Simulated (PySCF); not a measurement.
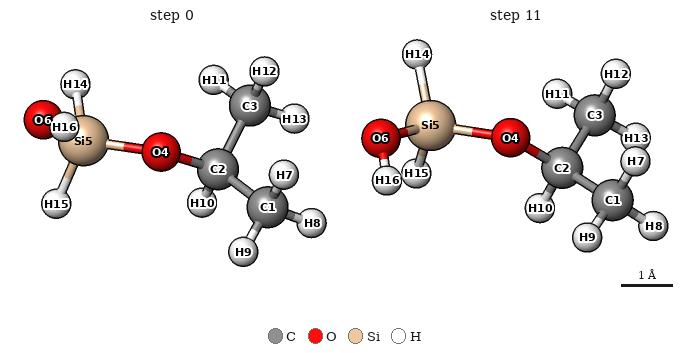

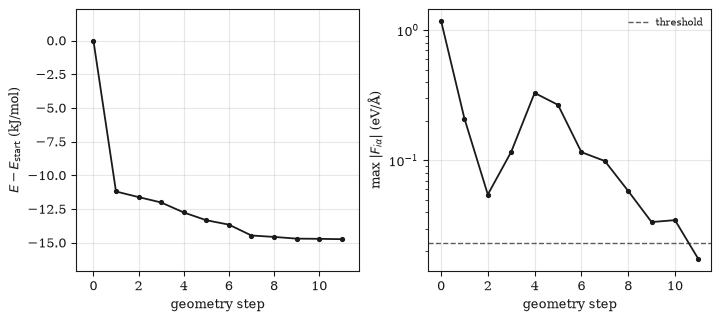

First and last geometry of a relaxation of C₃H₁₀O₂Si, with the history of the run. The picture is a ball-and-stick view, seen from a free direction.

The start comes from GFN2-xTB.

Level of theory: PBE0-D3(BJ)/def2-SVP geometry optimisation, gas phase (PySCF). 

Did the run converge, and what did it change?

It converged. Over 11 geometry steps the energy falls by 14.7 kJ/mol. The largest force component goes from 1.2 to 0.017 eV/Å. The largest move after the best rigid fit is that of H16, 1.18 Å. Largest moves by element: H 1.18 Å, O 0.40 Å, Si 0.33 Å, C 0.31 Å. Some distances before and after: O4–Si5 1.622 → 1.658 Å, Si5–O6 1.618 → 1.654 Å, Si5–H15 1.465 → 1.499 Å, Si5–H14 1.460 → 1.485 Å. Bond angles that change, for instance: O4–Si5–O6 104.5° → 109.4°, O4–Si5–H15 110.0° → 106.8°, Si5–O6–H16 119.4° → 116.5°. Among other motions, groups turn about O4–Si5 by about 40°, Si5–O6 by about 40°. The run took roughly 2.2 core-minutes on a shared host.

```tsv
step	E − E(0), kJ/mol	largest force component, eV/Å
0	0.00	1.1862
1	-11.20	0.2100
2	-11.62	0.0548
3	-12.01	0.1165
4	-12.76	0.3303
5	-13.33	0.2674
6	-13.66	0.1159
7	-14.47	0.0991
8	-14.57	0.0583
9	-14.70	0.0336
10	-14.71	0.0348
11	-14.74	0.0175
```
